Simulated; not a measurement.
# ZrSi (model cell, started as rocksalt type): vibrational entropy S against temperature, fitted and tested on a withheld row

System: ZrSi (model cell, started as rocksalt type), 1 Zr and 1 Si in the cell, space group Fm-3m. Cell as run: a = 3.777, b = 3.777, c = 3.777 Å, angles 60.0, 60.0, 60.0°, 2 atoms. From the study “Lattice dynamics of ZrSi (model cell, started as rocksalt type)”.

Method: DFT PBEsol, scalar-relativistic, plane waves, PAW; PAW set soft_1. Settings shared by all rows: cutoff 420 eV, 16×16×16 k-mesh, 4×4×4 q-mesh, Methfessel-Paxton occupations, smearing width 0.2 eV, PAW set soft 1. The program's warnings: eigensolver not converged. A phonon run warned that its eigensolver left some bands unconverged in a pass. The starting cell was built on a prototype and not taken from a measurement, so the phase need not exist. These are harmonic frequencies at zero temperature: anharmonic shifts, linewidths and thermal expansion are left out.

Harmonic thermodynamic functions per atom, from the density of states. Interpolated from a 4×4×4 q mesh.

Computed values, one withheld:

```csv
temperature (K),vibrational entropy S (J/mol-atom/K)
0,0.00
50,1.44
100,6.25
200,16.72
300,25.07
400,31.57
500,?
600,41.18
700,44.91
800,48.17
900,51.06
1000,53.65
```

**Question.** Fit the rows given and predict the vibrational entropy S at temperature = 500 K.

**Law.** At high temperature the harmonic entropy is S = 3R [ln(T/θ₀) + 1] + b/T², with kθ₀ the geometric mean of ħω, so S − 3R ln T is a straight line in 1/T² (3R = 24.943 J/(mol K), T in K). Only rows from 300 K up are used. In symbols, S − 3R ln T = c0 + c1 (10⁴/T²), with vibrational entropy S in J/mol-atom/K.

**Fit.** Least squares on 7 rows: the means are 0.0371096 for 10⁴/T² and -118.256 for S − 3R ln T; the sums about the means are Sxx = 0.00829651 and Sxy = 0.119136. So c1 = Sxy/Sxx = 14.3598 and c0 = -118.256 − c1 × 0.0371096 = -118.789.

```csv
temperature (K),10⁴/T²,S − 3R ln T,computed,fit,computed − fit
300,0.11111,-117.2017,25.07,25.078,-0.008
400,0.0625,-117.8775,31.57,31.556,0.014
600,0.027778,-118.3812,41.18,41.171,0.009
700,0.020408,-118.4962,44.91,44.910,0.000
800,0.015625,-118.5669,48.17,48.172,-0.002
900,0.012346,-118.6149,51.06,51.063,-0.003
1000,0.01,-118.6529,53.65,53.658,-0.008
```

The intercept is 3R (1 − ln θ₀), so θ₀ = exp(1 − c0/3R) = 318 K, or 221 cm⁻¹.

**Prediction.** At temperature = 500 K, 10⁴/T² = 0.04, the fit gives S − 3R ln T = -118.2146, so the law predicts 36.799 J/mol-atom/K. The computed value is 36.81 J/mol-atom/K, 0.011 above the prediction (under 0.1 % of it). The row lies between fitted rows, so this is an interpolation.

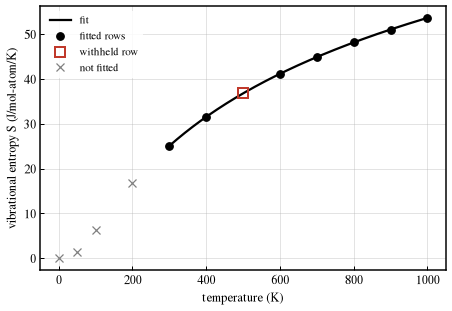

The rows, the fitted law and the withheld row.

Measured cost: 5 min on 4 threads of Arm Neoverse V2, shared host (DFPT phonons, PBEsol, ZrSi, 2 atoms, k-mesh 16×16×16, cutoff 420 eV, q-mesh 4×4×4).

[Logs are printed without paths, hosts, clocks, repeated set-up lines and the standing remarks that a program may print on its own settings, such as how far it seeks lower states.]

[Hosts, paths, dates, database ids (printed as entryN), source tags and the programs' standing remarks are cut or masked in the printed files.]
